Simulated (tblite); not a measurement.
PH₃: frequency calculation

- system: PH₃ (phosphine (ph3))
- method: GFN2-xTB harmonic vibrations, gas phase (tblite 0.8.0)

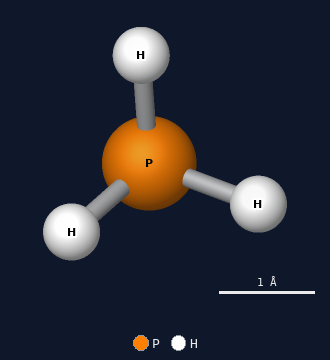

The input geometry (ball-and-stick view, seen on its broad side). Bond lengths as drawn: H–P 1.39 Å.

The input
```
{"job": {"kind": "ir", "xc": "GFN2-xTB", "basis": "xTB"}, "charge": 0, "multiplicity": 1}
P     -0.004652     0.004087     0.564556
H     -0.453511     1.059844    -0.213888
H      1.155172    -0.126982    -0.184064
H     -0.676540    -0.927403    -0.212312
```

The first line tells a small driver script what to run in tblite; the rest is the geometry in Å.

Machine: 1 CPU thread, shared host.

Launch command:
```bash
OMP_NUM_THREADS=1 python <driver script> task.json out
```

Output
```
mode    cm-1     km/mol
  1    1131.7      6.97
  2    1151.0      3.39
  3    1151.5      3.39
  4    2285.3     74.37
  5    2393.4    127.70
  6    2394.7    127.66
ZPE 62.849  H(298)-E 72.931  G(298)-E 10.494 kJ/mol  S 209.41 J/(mol K)
```

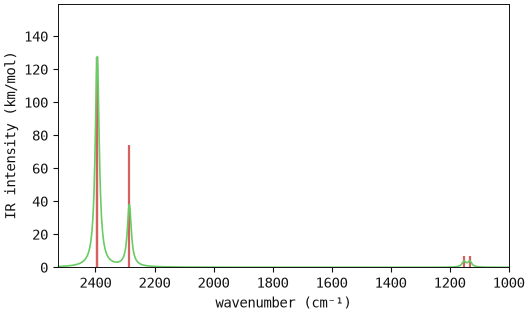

Harmonic infrared spectrum, unscaled: sticks (degenerate modes added up, dark ones marked on the axis) with a Lorentzian envelope of 16 cm⁻¹ full width, scaled to the tallest stick. 6 modes from 1132 to 2395 cm⁻¹, none imaginary. The strongest line is at 2393 cm⁻¹ (128 km/mol). All modes, in cm⁻¹ (km/mol): 1132 (7.0), 1151 (3.4), 1152 (3.4), 2285 (74), 2393 (128), 2395 (128).

Key numbers

```tsv
quantity	value
outcome	converged
total energy	−109.6312 eV
zero-point energy	15.0210 kcal/mol
peak memory	0.19 GiB
```

The GFN2-xTB harmonic vibrations run behind this (4 atoms in its input) needed 0.07 s (wall time) on one thread of Arm Neoverse V1. The machine was shared with other jobs.
